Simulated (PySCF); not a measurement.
SiH$_{3}$Cl: geometry relaxation

System: SiH$_{3}$Cl.
Method: RKS PBE0-D4/def2-TZVP, density fitting (PySCF 2.14.0).

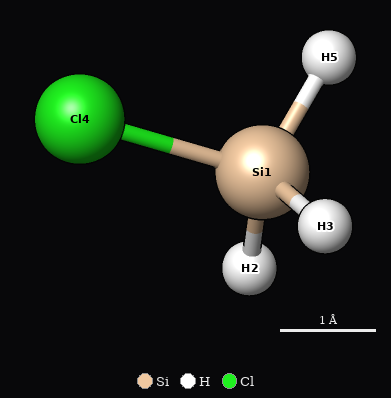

Figure 1. The input geometry (ball-and-stick view, seen at a tilt; atoms are numbered from 1 in the order of the input).

## Summary

- outcome: converged
- total energy: −20443.3977 eV
- largest force (length of the vector) at the end: 0.007 eV/Å
- hardware: 4 threads of Arm Neoverse V1, 23 GiB of memory available, shared host
- wall time: 10 s (CPU time 32 s)
- peak memory: 0.89 GiB

## Input
```python
import json, numpy as np
from pyscf import gto, scf, dft, mp, cc
EV, BOHR = 27.211386245988, 0.529177210903
mol = gto.M(atom="""
Si -0.216520 -0.574785 -0.760823
H -0.735556 -0.948079 -2.095012
H -0.805252 -1.418237 0.300241
Cl -0.811672 1.383868 -0.414048
H 1.260248 -0.608963 -0.729860
""", basis="def2-tzvp", charge=0, spin=0, max_memory=7225, verbose=0)
def mean_field(mol, dm=None):
    mf = dft.RKS(mol, xc="pbe0").density_fit()
    mf.conv_tol = 1e-9; mf.grids.level = 4
    mf.kernel(dm0=dm)
    if not mf.converged: mf = mf.newton().run(mf.mo_coeff, mf.mo_occ)
    assert mf.converged
    return mf
def d4(mol):
    from pyscf.dispersion.dftd4 import DFTD4Dispersion
    real = gto.M(atom=[(mol.atom_pure_symbol(i), mol.atom_coord(i)) for i in range(5)], unit='B', charge=mol.charge, spin=None, basis='def2-svp', verbose=0)
    r = DFTD4Dispersion(real, xc="pbe0", atm=True).get_dispersion(grad=True); return r["energy"], r["gradient"]
def energy_and_gradient(mol, dm=None):
    mf = mean_field(mol, dm); e, g = d4(mol)
    return mf, (mf.e_tot + e) * EV, (mf.nuc_grad_method().kernel()[:5] + g) * EV / BOHR
out = {}
# rational-function steps on a BFGS-updated Hessian; the first Hessian (eV/A^2) comes from GFN2-xTB
H = np.load("h0.npy"); x = mol.atom_coords(unit="A").ravel(); dm = old = None; trust = 0.2; steps = []
for it in range(90):
    mol.set_geom_(x.reshape(-1, 3), unit="A"); mf, e, g = energy_and_gradient(mol, dm); g = g.ravel(); dm = mf.make_rdm1()
    print(f"relax step {it + 1}: E = {e:.6f} eV, largest force component {abs(g).max():.4f} eV/A", flush=True); steps.append([e, x.reshape(-1, 3).tolist(), (-g).reshape(-1, 3).tolist()])
    if abs(g).max() < 0.008: out['converged'] = True; break
    if old is not None:
        s, z = x - old[0], g - old[1]
        if s @ z > 1e-8: H = H + np.outer(z, z) / (s @ z) - np.outer(H @ s, H @ s) / (s @ H @ s)
        trust = max(0.03, trust / 2) if e > old[2] + 1e-4 else min(0.35, trust * 1.3)
    w, V = np.linalg.eigh(H); w = np.maximum(abs(w), 0.08); f = V.T @ g; M = np.diag(np.append(w, 0.0)); M[-1, :-1] = M[:-1, -1] = f
    dx = V @ (-f / (w - np.linalg.eigvalsh(M)[0])); big = np.linalg.norm(dx.reshape(-1, 3), axis=1).max(); dx *= min(1, trust / big)
    old = (x, g, e); x = x + dx
out.update(energy=e, forces=steps[-1][2], positions=steps[-1][1], steps=steps)
out['s2'] = mf.spin_square()[0]; out['nelec'] = mol.nelec
print(f"Total energy {out['energy']:.6f} eV, <S^2> {out['s2']:.4f}")
json.dump(out, open("out.json", "w"), default=float)
```

Command:
```bash
OMP_NUM_THREADS=4 python run.py
```

## Output
```
relax step 1: E = -20443.390272 eV, largest force component 0.5290 eV/A
relax step 2: E = -20443.394675 eV, largest force component 0.3644 eV/A
relax step 3: E = -20443.397681 eV, largest force component 0.0313 eV/A
relax step 4: E = -20443.397714 eV, largest force component 0.0050 eV/A
```

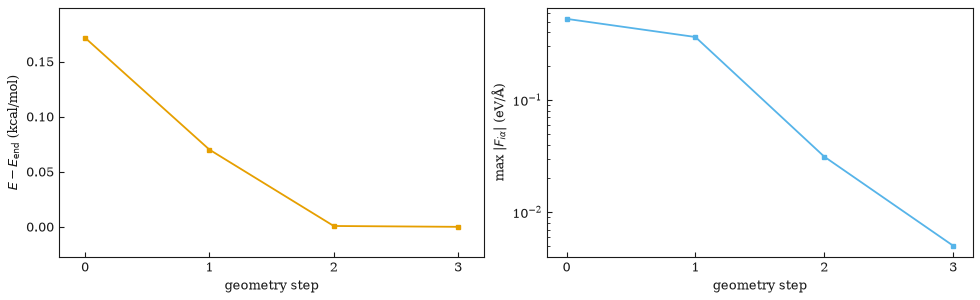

Figure 2. Progress of the relaxation, step by step (the first geometry is step 0 here and step 1 in the log).

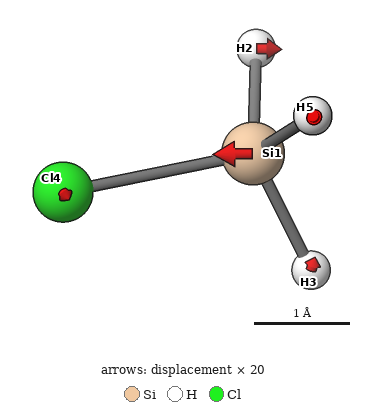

Figure 3. The starting structure with the displacements as red arrows, magnified 20 times (ball-and-stick view, seen at a tilt). The two geometries are laid on each other by the best rigid fit. Si1 moves most after the best rigid fit: 0.022 Å. By element the largest moves are Si 0.022 Å, H 0.014 Å, Cl 0.007 Å. Among the contacts that change: Si1–Cl4 2.076 → 2.053 Å. Over 3 geometry steps the energy falls by 0.17 kcal/mol. Largest force component: 0.53 eV/Å at the start, 0.005 eV/Å at the end. (Atoms are counted from 1 in the order of the input.)

```
Total energy -20443.397714 eV, <S^2> 0.0000
```

## Trajectory as extended XYZ (Å, eV, eV/Å), 4 frames, from step=1 to step=4
```
5
Properties=species:S:1:pos:R:3:forces:R:3 step=1 energy=-20443.39027
Si   -0.2165   -0.5748   -0.7608   -0.2080   0.5290   0.0124
H    -0.7356   -0.9481   -2.0950    0.0332  -0.0873  -0.0023
H    -0.8053   -1.4182    0.3002    0.0228  -0.0679   0.0126
Cl   -0.8117    1.3839   -0.4140    0.1093  -0.3127  -0.0285
H     1.2602   -0.6090   -0.7299    0.0428  -0.0612   0.0057
5
Properties=species:S:1:pos:R:3:forces:R:3 step=2 energy=-20443.39467
Si   -0.2294   -0.5435   -0.7616    0.1214  -0.3644  -0.0447
H    -0.7271   -0.9661   -2.0919   -0.0119   0.0379   0.0062
H    -0.7972   -1.4192    0.2908   -0.0098   0.0312  -0.0024
Cl   -0.8056    1.3779   -0.4070   -0.0844   0.2664   0.0406
H     1.2507   -0.6164   -0.7304   -0.0153   0.0288   0.0002
5
Properties=species:S:1:pos:R:3:forces:R:3 step=3 energy=-20443.39768
Si   -0.2258   -0.5546   -0.7633    0.0005   0.0209   0.0161
H    -0.7318   -0.9580   -2.0949   -0.0041   0.0042  -0.0049
H    -0.7998   -1.4219    0.2910   -0.0016   0.0032  -0.0014
Cl   -0.8046    1.3838   -0.4008    0.0078  -0.0313  -0.0087
H     1.2534   -0.6173   -0.7328   -0.0026   0.0029  -0.0012
5
Properties=species:S:1:pos:R:3:forces:R:3 step=4 energy=-20443.39771
Si   -0.2252   -0.5553   -0.7626   -0.0037   0.0028  -0.0047
H    -0.7313   -0.9586   -2.0945    0.0017  -0.0030   0.0010
H    -0.8001   -1.4206    0.2923    0.0008  -0.0027   0.0010
Cl   -0.8061    1.3815   -0.4054   -0.0009   0.0050   0.0021
H     1.2539   -0.6157   -0.7320    0.0020  -0.0022   0.0005
```
